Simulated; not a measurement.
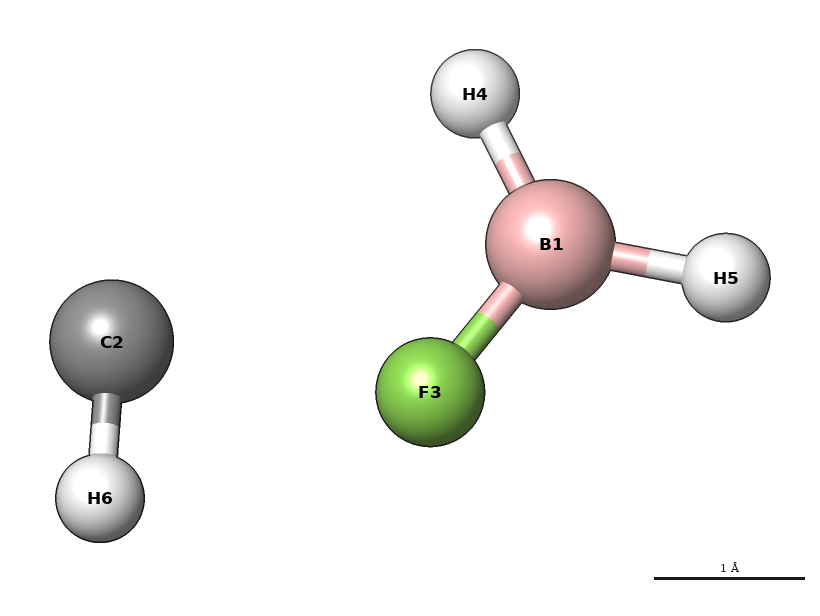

Atoms carry their numbers in the input. State: neutral, doublet. The computed structure is the end point of a PBE0-D4/def2-TZVP optimisation. No frequency run is at hand to confirm it as a minimum.

How are the neighbours of atom 1 arranged?

Answer. B1 has 3 neighbours (F3 at 1.33, H4 at 1.19, H5 at 1.19 Å); the arrangement is trigonal planar.

The PBE0-D4/def2-TZVP run behind this (6 atoms in its input) took 11 min of wall time on 2 threads of Arm Neoverse V2. The host was shared with other jobs. The program was a development build.
